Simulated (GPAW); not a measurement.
## Work function of honeycomb SnTe monolayer at several levels

Aim: the work function of both faces of honeycomb SnTe monolayer, and its spread over functionals and bases. Where a layer proves gapped, the work function hangs on where the smearing puts the Fermi level, and the band edges take its place.

Main program and level: GPAW 26.7.0; GPAW, PAW setups; layer in a repeated cell with vacuum, relaxation of atoms and in-plane cell, in the first sound run; inputs show where later runs differ.

## 1. Set-up

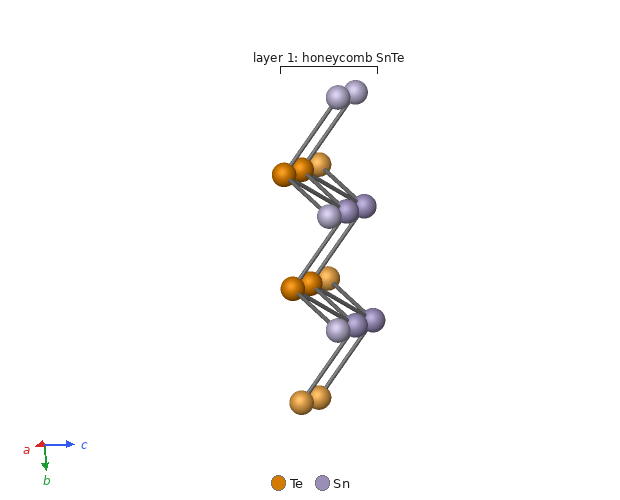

The starting structure, seen from the side, with the c axis across the page (tellurium orange, tin purple). 2×2×1 cells are drawn. Some periodic images of atoms are drawn too.

The cell holds 2 atoms: 1 Te and 1 Sn. Its edges and angles: a = 4.180 Å, b = 4.180 Å, c = 15.690 Å, α = 90.0°, β = 90.0°, γ = 120.0°. Vacuum lies along c.

## 2. Relaxation

Forces are removed first; all later runs use this geometry.

The input, run.py:

```python
import json
import numpy as np
from ase import Atoms
from ase.filters import FrechetCellFilter
from ase.optimize import BFGS
from gpaw import GPAW, PW

slab = Atoms(
    ['Te', 'Sn'],
    positions=[
        [2.09000, 1.20666, 7.00000],
        [-0.00000, 2.41332, 8.69000]],
    cell=[[4.18, 0.0, 0.0], [-2.09, 3.61999, 0.0], [0.0, 0.0, 15.69]],
    pbc=[True, True, True])

slab.calc = GPAW(mode=PW(600), xc='PBE', kpts={'size': (9, 9, 1), 'gamma': True},
                 occupations={'name': 'fermi-dirac', 'width': 0.05}, nbands='200%',
                 convergence={'density': 1e-05}, maxiter=200,
                 symmetry={'tolerance': 1e-3}, txt='slab.txt')
result = {}
# The in-plane cell is free; stress needs a cell that repeats along all three vectors
path = []
opt = BFGS(FrechetCellFilter(slab, mask=[1, 1, 0, 0, 0, 1]), maxstep=0.2)
opt.attach(lambda: path.append((slab.get_potential_energy(), slab.positions.tolist(), slab.get_forces().tolist())))
result['relaxed'] = bool(opt.run(fmax=0.02, steps=45))
result['path'] = path
result['cell'] = slab.cell.tolist()
print('in-plane lattice', slab.cell.cellpar().round(4)[[0, 1, 5]])
energy = slab.get_potential_energy()
fermi = slab.calc.get_fermi_level()
v = slab.calc.get_electrostatic_potential().mean((0, 1)) - fermi
n = slab.calc.get_pseudo_density().mean((0, 1))
L = slab.cell[2, 2]
z = np.arange(len(v)) * L / len(v)
low, high = slab.positions[:, 2].min(), slab.positions[:, 2].max()
below, above = np.interp([low - 4.8, high + 4.8], z, v)
slopes = [np.interp(x, z, np.gradient(v, z)) for x in (low - 4.8, high + 4.8)]
eps = np.array([[slab.calc.get_eigenvalues(k, s) for k in range(len(slab.calc.get_ibz_k_points()))]
                for s in range(slab.calc.get_number_of_spins())]) - fermi
top, bottom = eps[eps < 0].max(), eps[eps > 0].min()
dipole = slab.get_dipole_moment()[2]
print(f'energy {energy:.4f} eV, Fermi level {fermi:.4f} eV, dipole {dipole:.5f} e A')
print(f'potential 4.8 A off the faces, from the Fermi level: lower {below:.4f} eV, upper {above:.4f} eV')
print(f'slope of the potential there: lower {slopes[0]:.5f}, upper {slopes[1]:.5f} eV/A')
print(f'nearest levels on the mesh: {top:.4f} and {bottom:.4f} eV')
print('magnetic moment', round(slab.get_magnetic_moment(), 3))
result.update(energy=energy, fermi=fermi, dipole=dipole, below=below, above=above, slopes=slopes, edges=[top, bottom],
              z=z.tolist(), v=v.tolist(), n=n.tolist(), positions=slab.positions.tolist(),
              forces=slab.get_forces(apply_constraint=False).tolist(), moments=slab.get_magnetic_moments().tolist())
json.dump(result, open('result.json', 'w'))
```

The run is started by

```sh
$ OMP_NUM_THREADS=1 OPENBLAS_NUM_THREADS=1 python run.py
```

What it wrote:

```text
Step          Energy          fmax
BFGS:    0       -7.588493        0.040153
BFGS:    1       -7.588566        0.030158
BFGS:    2       -7.588654        0.005803
in-plane lattice [  4.1753   4.1753 120.    ]
energy -7.5887 eV, Fermi level -1.5585 eV, dipole 0.06205 e A
potential 4.8 A off the faces, from the Fermi level: lower 4.4606 eV, upper 4.2509 eV
slope of the potential there: lower 0.04732, upper 0.04812 eV/A
nearest levels on the mesh: -0.9445 and 0.9647 eV
magnetic moment 0.0
```

Wall time 2.4 min (1 thread of Arm Neoverse N1, shared host); peak memory 0.31 GiB.

This step gave:

```yaml
dipole_along_the_normal: 0.06205 e·Å
levels_nearest_the_fermi_level_on_the_mesh: -0.9445, 0.9647 eV from the Fermi level
```

The electrostatic potential energy of an electron (without an applied field's), less the Fermi level, planar mean by z:

```
z (Å)  electrostatic potential energy of an electron (without an applied field's), less the Fermi level, planar mean (eV)
    0                                                                                                                4.36
    1                                                                                                                4.40
    2                                                                                                                4.45
    3                                                                                                                4.50
    4                                                                                                                4.53
    5                                                                                                                4.40
    6                                                                                                                1.73
    7                                                                                                               -14.0
    8                                                                                                               -4.57
    9                                                                                                               -8.70
   10                                                                                                                2.69
   11                                                                                                                4.02
   12                                                                                                                4.17
   13                                                                                                                4.23
   14                                                                                                                4.28
   15                                                                                                                4.32
```

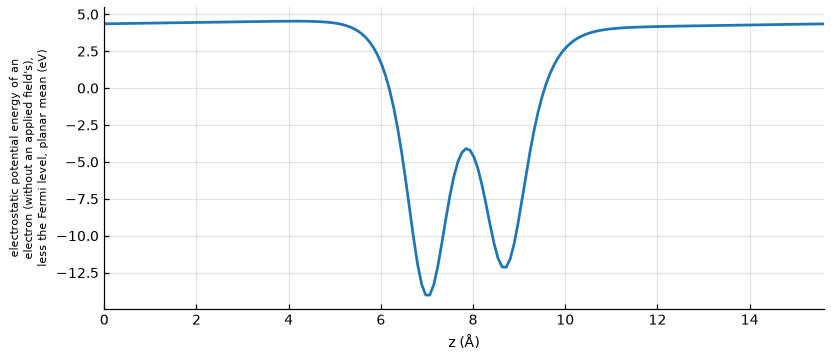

Electrostatic potential energy of an electron (without an applied field's), less the Fermi level, planar mean against z.

The pseudo valence density, planar mean by z:

| z (Å) | pseudo valence density, planar mean (e/Å³) |
| --- | --- |
| 2 | 2.6e-6 |
| 4 | 5.1e-4 |
| 6 | 0.110 |
| 8 | 0.304 |
| 10 | 0.0455 |
| 12 | 3.3e-4 |
| 14 | 2.4e-6 |

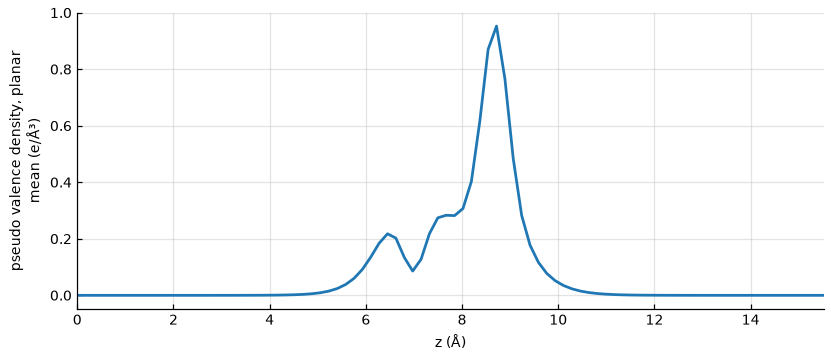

Pseudo valence density, planar mean, plotted against z.

The relaxation lowered the energy of the cell by 1.6e-4 eV (energies extrapolated to zero smearing; the optimiser's log prints free energies). The largest force left on a free atom is 0.0058 eV/Å.

## 3. Plane waves, PBE

With the geometry fixed, the planar mean of the potential gives the vacuum level on each side.

This step: GPAW, PAW setups; slab in vacuum (GPAW 26.7.0).

run.py: that of step 2 with these lines changed.

```diff
@@ -3,4 +3,2 @@
 from ase import Atoms
-from ase.filters import FrechetCellFilter
-from ase.optimize import BFGS
 from gpaw import GPAW, PW
@@ -10,20 +8,13 @@
     positions=[
-        [2.09000, 1.20666, 7.00000],
-        [-0.00000, 2.41332, 8.69000]],
-    cell=[[4.18, 0.0, 0.0], [-2.09, 3.61999, 0.0], [0.0, 0.0, 15.69]],
-    pbc=[True, True, True])
+        [2.08763, 1.20529, 7.00000],
+        [-0.00000, 2.41059, 8.68563]],
+    cell=[[4.17527, -0.0, 0.0], [-2.08763, 3.61589, 0.0], [0.0, 0.0, 15.6856]],
+    pbc=[True, True, False])
 
-slab.calc = GPAW(mode=PW(600), xc='PBE', kpts={'size': (9, 9, 1), 'gamma': True},
+slab.calc = GPAW(mode=PW(400), xc='PBE', kpts={'size': (9, 9, 1), 'gamma': True},
                  occupations={'name': 'fermi-dirac', 'width': 0.05}, nbands='200%',
                  convergence={'density': 1e-05}, maxiter=200,
+                 poissonsolver={'dipolelayer': 'xy'},
                  symmetry={'tolerance': 1e-3}, txt='slab.txt')
 result = {}
-# The in-plane cell is free; stress needs a cell that repeats along all three vectors
-path = []
-opt = BFGS(FrechetCellFilter(slab, mask=[1, 1, 0, 0, 0, 1]), maxstep=0.2)
-opt.attach(lambda: path.append((slab.get_potential_energy(), slab.positions.tolist(), slab.get_forces().tolist())))
-result['relaxed'] = bool(opt.run(fmax=0.02, steps=45))
-result['path'] = path
-result['cell'] = slab.cell.tolist()
-print('in-plane lattice', slab.cell.cellpar().round(4)[[0, 1, 5]])
 energy = slab.get_potential_energy()
```

What it wrote:

```text
energy -7.4545 eV, Fermi level -1.5592 eV, dipole 0.04439 e A
potential 4.8 A off the faces, from the Fermi level: lower 4.6261 eV, upper 4.0915 eV
slope of the potential there: lower -0.00028, upper 0.00065 eV/A
nearest levels on the mesh: -0.9431 and 0.9618 eV
magnetic moment 0.0
```

The job ended after 27 s (1 thread; peak memory 0.19 GiB).

This step gave:

| Quantity | Value |
| --- | --- |
| dipole along the normal | 0.04439 e·Å |
| levels nearest the Fermi level on the mesh | -0.9431, 0.9618 eV from the Fermi level |
| upper work function | 4.092 eV |
| lower work function | 4.626 eV |
| upper ionisation energy | 5.035 eV |

Electrostatic potential energy of an electron (without an applied field's), less the Fermi level, planar mean against z:

```csv
z (Å),"electrostatic potential energy of an electron (without an applied field's), less the Fermi level, planar mean (eV)"
0,4.36
1,4.63
2,4.63
3,4.63
4,4.61
5,4.44
6,1.70
7,-14.1
8,-4.61
9,-8.68
10,2.68
11,3.97
12,4.08
13,4.09
14,4.09
15,4.09
```

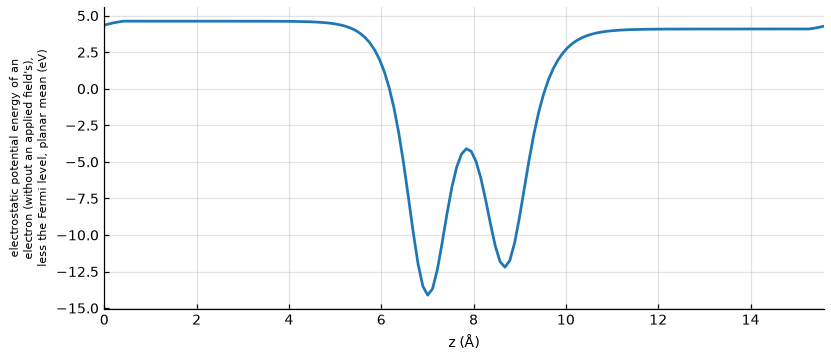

Electrostatic potential energy of an electron (without an applied field's), less the Fermi level, planar mean, plotted against z.

The pseudo valence density, planar mean by z:

```csv
z (Å),"pseudo valence density, planar mean (e/Å³)"
2,2.5e-6
4,5.1e-4
6,0.111
8,0.313
10,0.0455
12,3.5e-4
14,3.4e-6
```

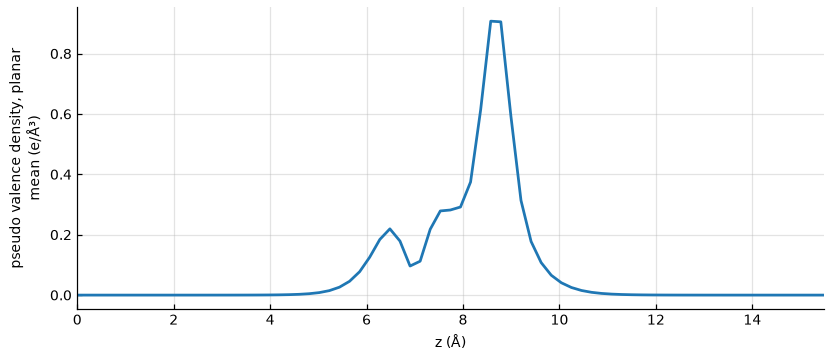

Pseudo valence density, planar mean, plotted against z.

The layer is gapped, so the Fermi level lies somewhere inside the gap, set by smearing and numerics, and these work functions are no property of the material; the band edges below the vacuum level are. The potential is flat to 6.5e-4 eV/Å where it is read, so the vacuum is wide enough.

## 4. OptPBE vdW: xc = "optPBE-vdW"

The same geometry under optPBE-vdW, to see how far the functional moves the levels against the vacuum (the van der Waals functionals take revPBE setups).

run.py: that of step 3 with these lines changed.

```diff
@@ -13,3 +13,3 @@
 
-slab.calc = GPAW(mode=PW(400), xc='PBE', kpts={'size': (9, 9, 1), 'gamma': True},
+slab.calc = GPAW(mode=PW(400), xc='optPBE-vdW', kpts={'size': (9, 9, 1), 'gamma': True},
                  occupations={'name': 'fermi-dirac', 'width': 0.05}, nbands='200%',
```

What it wrote:

```text
energy -37.7171 eV, Fermi level -1.6884 eV, dipole 0.04797 e A
potential 4.8 A off the faces, from the Fermi level: lower 4.8304 eV, upper 4.2528 eV
slope of the potential there: lower -0.00042, upper 0.00102 eV/A
nearest levels on the mesh: -0.9399 and 0.9632 eV
magnetic moment 0.0
```

It took 39 s on 1 thread; peak memory 0.35 GiB.

Numbers from this step:

```
dipole along the normal                    : 0.04797 e·Å
levels nearest the Fermi level on the mesh : -0.9399, 0.9632 eV from the Fermi level
upper work function                        : 4.253 eV
lower work function                        : 4.830 eV
upper ionisation energy                    : 5.193 eV
```

Electrostatic potential energy of an electron (without an applied field's), less the Fermi level, planar mean against z:

```csv
z (Å),"electrostatic potential energy of an electron (without an applied field's), less the Fermi level, planar mean (eV)"
0,4.54
1,4.83
2,4.83
3,4.83
4,4.81
5,4.61
6,1.79
7,-14.0
8,-4.64
9,-8.69
10,2.74
11,4.11
12,4.24
13,4.25
14,4.25
15,4.25
```

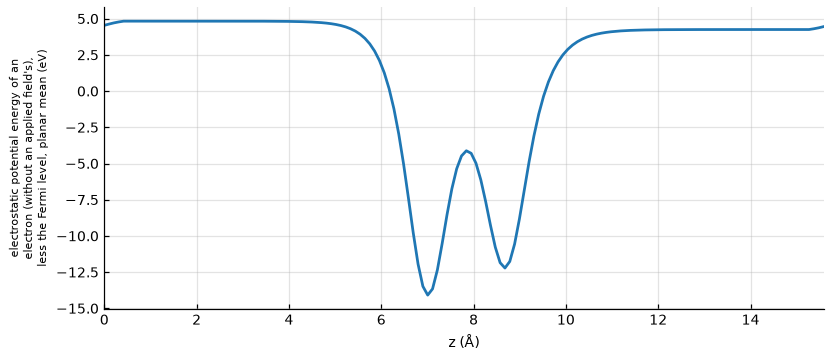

Electrostatic potential energy of an electron (without an applied field's), less the Fermi level, planar mean, plotted against z.

Table of pseudo valence density, planar mean by z:

| z (Å) | pseudo valence density, planar mean (e/Å³) |
| --- | --- |
| 3 | 4.9e-5 |
| 4 | 6.2e-4 |
| 5 | 0.00830 |
| 6 | 0.111 |
| 7 | 0.104 |
| 8 | 0.312 |
| 9 | 0.583 |
| 10 | 0.0456 |
| 11 | 0.00447 |
| 12 | 4.5e-4 |
| 13 | 4.4e-5 |

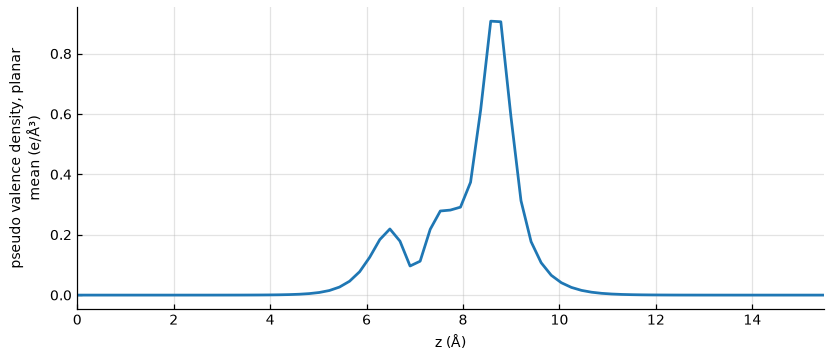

Pseudo valence density, planar mean, plotted against z.

Force by atom:

```
atom  x (eV/Å)  y (eV/Å)  z (eV/Å)   size
 Te1     0.000     0.000    -0.226  0.226
 Sn2     0.000     0.000     0.228  0.228
```

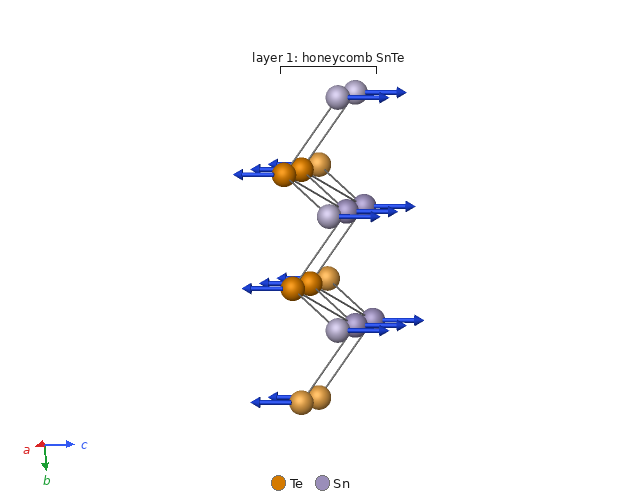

Force as arrows, the longest 0.228 eV/Å. 2×2×1 cells are drawn. Some periodic images of atoms are drawn too.

The highest filled level lies 0.940 eV under the Fermi level, so the ionisation energy from the upper face is 4.253 + 0.940 = 5.193 eV, against 5.035 eV in the base run.

## 5. Self-consistent run: xc = "RPBE"

The same geometry under RPBE, to see how far the functional moves the levels against the vacuum.

run.py: that of step 4 with these lines changed.

```diff
@@ -13,3 +13,3 @@
 
-slab.calc = GPAW(mode=PW(400), xc='optPBE-vdW', kpts={'size': (9, 9, 1), 'gamma': True},
+slab.calc = GPAW(mode=PW(400), xc='RPBE', kpts={'size': (9, 9, 1), 'gamma': True},
                  occupations={'name': 'fermi-dirac', 'width': 0.05}, nbands='200%',
```

What it wrote:

```text
energy -6.9394 eV, Fermi level -1.4391 eV, dipole 0.04498 e A
potential 4.8 A off the faces, from the Fermi level: lower 4.5152 eV, upper 3.9734 eV
slope of the potential there: lower -0.00032, upper 0.00075 eV/A
nearest levels on the mesh: -0.9786 and 0.9936 eV
magnetic moment 0.0
```

Elapsed: 28 s, on 1 thread; peak memory 0.19 GiB.

Numbers from this step:

```
dipole along the normal                    : 0.04498 e·Å
levels nearest the Fermi level on the mesh : -0.9786, 0.9936 eV from the Fermi level
upper work function                        : 3.973 eV
lower work function                        : 4.515 eV
upper ionisation energy                    : 4.952 eV
```

The electrostatic potential energy of an electron (without an applied field's), less the Fermi level, planar mean by z:

```csv
z (Å),"electrostatic potential energy of an electron (without an applied field's), less the Fermi level, planar mean (eV)"
0,4.24
2,4.52
4,4.50
6,1.59
8,-4.75
10,2.55
12,3.96
14,3.97
```

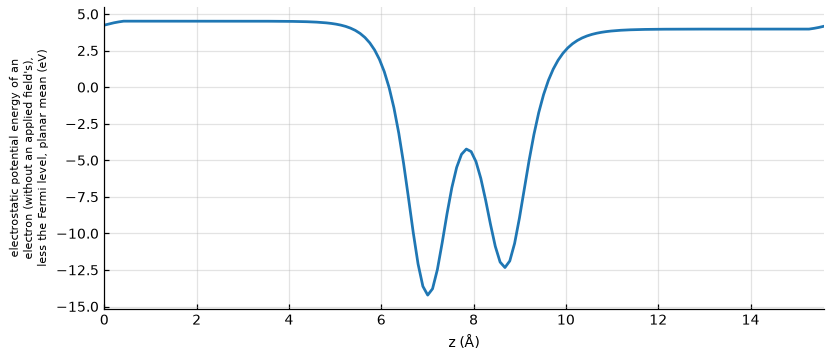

Electrostatic potential energy of an electron (without an applied field's), less the Fermi level, planar mean against z.

The highest filled level lies 0.979 eV under the Fermi level, so the ionisation energy from the upper face is 3.973 + 0.979 = 4.952 eV, against 5.035 eV in the base run.

## 6. Self-consistent run: xc = "vdW-DF2"

The same geometry under vdW-DF2, to see how far the functional moves the levels against the vacuum (the van der Waals functionals take revPBE setups).

run.py: that of step 5 with these lines changed.

```diff
@@ -13,3 +13,3 @@
 
-slab.calc = GPAW(mode=PW(400), xc='RPBE', kpts={'size': (9, 9, 1), 'gamma': True},
+slab.calc = GPAW(mode=PW(400), xc='vdW-DF2', kpts={'size': (9, 9, 1), 'gamma': True},
                  occupations={'name': 'fermi-dirac', 'width': 0.05}, nbands='200%',
```

What it wrote:

```text
energy -209.7157 eV, Fermi level -1.7804 eV, dipole 0.04930 e A
potential 4.8 A off the faces, from the Fermi level: lower 4.9774 eV, upper 4.3837 eV
slope of the potential there: lower -0.00080, upper 0.00149 eV/A
nearest levels on the mesh: -0.8926 and 0.9316 eV
magnetic moment 0.0
```

Elapsed: 42 s, on 1 thread; peak memory 0.35 GiB.

This step gave:

| Property | Result |
| --- | --- |
| dipole along the normal | 0.04930 e·Å |
| levels nearest the Fermi level on the mesh | -0.8926, 0.9316 eV from the Fermi level |
| upper work function | 4.384 eV |
| lower work function | 4.977 eV |
| upper ionisation energy | 5.276 eV |

Table of electrostatic potential energy of an electron (without an applied field's), less the Fermi level, planar mean by z:

| z (Å) | electrostatic potential energy of an electron (without an applied field's), less the Fermi level, planar mean (eV) |
| --- | --- |
| 0 | 4.68 |
| 2 | 4.98 |
| 4 | 4.96 |
| 6 | 1.84 |
| 8 | -4.71 |
| 10 | 2.81 |
| 12 | 4.37 |
| 14 | 4.38 |

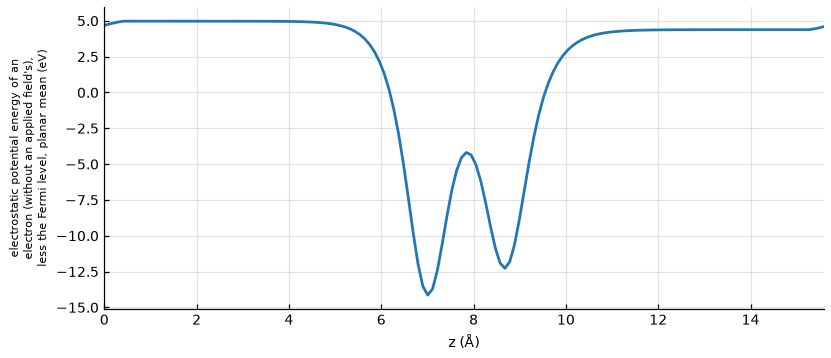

Electrostatic potential energy of an electron (without an applied field's), less the Fermi level, planar mean, plotted against z.

The highest filled level lies 0.893 eV under the Fermi level, so the ionisation energy from the upper face is 4.384 + 0.893 = 5.276 eV, against 5.035 eV in the base run.

## 7. Self-consistent run: xc = "revPBE"

The same geometry under revPBE, to see how far the functional moves the levels against the vacuum.

run.py: that of step 6 with these lines changed.

```diff
@@ -13,3 +13,3 @@
 
-slab.calc = GPAW(mode=PW(400), xc='vdW-DF2', kpts={'size': (9, 9, 1), 'gamma': True},
+slab.calc = GPAW(mode=PW(400), xc='revPBE', kpts={'size': (9, 9, 1), 'gamma': True},
                  occupations={'name': 'fermi-dirac', 'width': 0.05}, nbands='200%',
```

What it wrote:

```text
energy -7.0001 eV, Fermi level -1.4515 eV, dipole 0.04476 e A
potential 4.8 A off the faces, from the Fermi level: lower 4.5168 eV, upper 3.9777 eV
slope of the potential there: lower -0.00031, upper 0.00072 eV/A
nearest levels on the mesh: -0.9725 and 0.9898 eV
magnetic moment 0.0
```

Run time: 28 s. Hardware: 1 thread; peak memory 0.19 GiB.

Numbers from this step:

* dipole along the normal: 0.04476 e·Å
* levels nearest the Fermi level on the mesh: -0.9725, 0.9898 eV from the Fermi level
* upper work function: 3.978 eV
* lower work function: 4.517 eV
* upper ionisation energy: 4.950 eV

The highest filled level lies 0.972 eV under the Fermi level, so the ionisation energy from the upper face is 3.978 + 0.972 = 4.950 eV, against 5.035 eV in the base run.

(Part 1 of 2 ends here.)

[Logs are printed without paths, hosts, clocks, repeated set-up lines and the standing remarks that a program may print on its own settings, such as how far it seeks lower states.]

[Hosts, paths, dates, database ids (printed as entryN), source tags and the programs' standing remarks are cut or masked in the printed files.]
